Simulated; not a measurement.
# W/ScN/TiC, plane by plane

A film of ScN between W and TiC, with empty space beyond the electrodes. The atoms were relaxed with PBE.

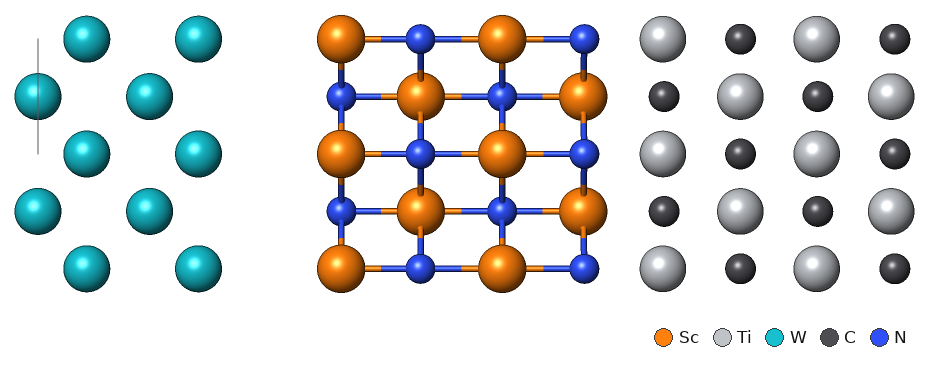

ScN has the rock-salt structure here. Left to right the picture shows four planes of W, four planes that hold Sc and N, and four planes of TiC. From its first to its last plane the ScN film measures 6.72 Å. Next to it the electrodes' nearest planes stand 3.96 Å away on the left and 2.21 Å on the right. To share one net in the plane, the materials are stretched (+) or compressed (−) along the interface: W by +0.4 %, ScN by −0.4 % and TiC by +4.0 %.

| plane | atoms | distance to the next (Å) |
| --- | --- | --- |
| 1 | 1 W | 1.35 |
| 2 | 1 W | 1.74 |
| 3 | 1 W | 1.36 |
| 4 | 1 W | 3.96 |
| 5 | 1 N and 1 Sc | 2.20 |
| 6 | 1 N and 1 Sc | 2.26 |
| 7 | 1 N and 1 Sc | 2.26 |
| 8 | 1 N and 1 Sc | 2.21 |
| 9 | 1 C and 1 Ti | 2.13 |
| 10 | 1 C and 1 Ti | 2.13 |
| 11 | 1 C and 1 Ti | 2.10 |
| 12 | 1 C and 1 Ti |  |

Cost of the run (relaxation of atoms, PBE, ScTiWCN, 20 atoms, k-mesh 8×8×1, cutoff 420 eV): 2 min of wall time on 4 threads of Arm Neoverse V1, shared host.
